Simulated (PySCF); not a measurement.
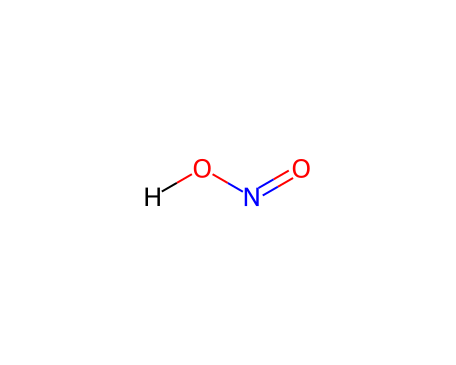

Source: calculation with PySCF.

> Give its SMILES.

O=NO

> What is the molecular formula?

HNO2.

> An optimisation with PBE0-D3(BJ)/def2-SVP gave a structure of which point group?

Cs.

Timing: the PBE0-D3(BJ)/def2-SVP geometry optimisation behind this (4 atoms in its input) needed 3.5 s (wall time) on one thread of Intel Xeon Platinum 8488C, with a peak memory of 0.26 GiB. The host was shared with other jobs.
